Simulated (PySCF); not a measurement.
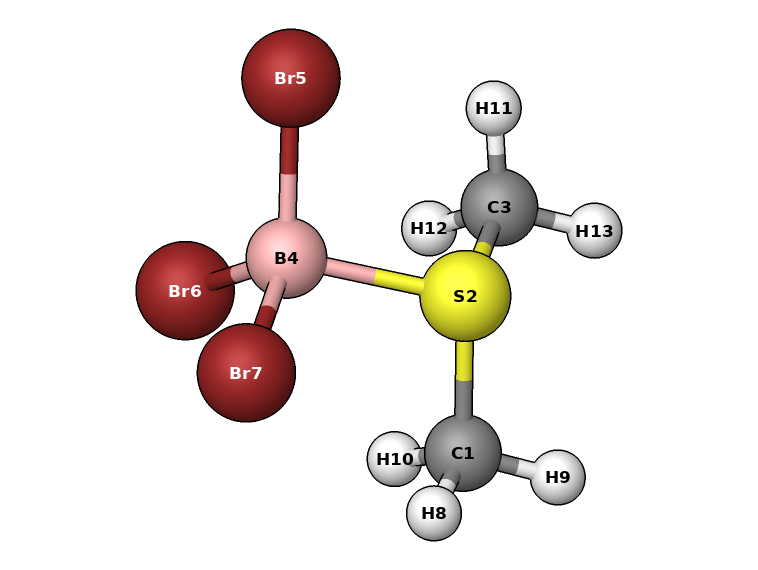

Every bond is drawn as one stick. Computed geometry: PBE0-D3(BJ)/def2-SVP optimisation. No frequency run is at hand to confirm it as a minimum. Method: PBE0/pcSseg-1 in acetone (IEF-PCM) (PySCF 2.14.0).

List the Mayer bond orders of C1–S2, S2–B4, C1–H8, C1–H10, C1–H9, B4–Br6, B4–Br5 (one bond of each equivalent set).

| bond | Mayer order | length (Å) |
| --- | --- | --- |
| C1–S2 | 0.95 | 1.799 |
| S2–B4 | 0.71 | 1.991 |
| C1–H8 | 0.93 | 1.098 |
| C1–H10 | 0.93 | 1.099 |
| C1–H9 | 0.94 | 1.098 |
| B4–Br6 | 0.95 | 1.992 |
| B4–Br5 | 0.94 | 1.987 |

The PBE0/pcSseg-1 NMR shielding run behind this (13 atoms in its input) needed 50 s on one thread of Arm Neoverse V1, with a peak memory of 1.2 GiB. The host was shared with other jobs.
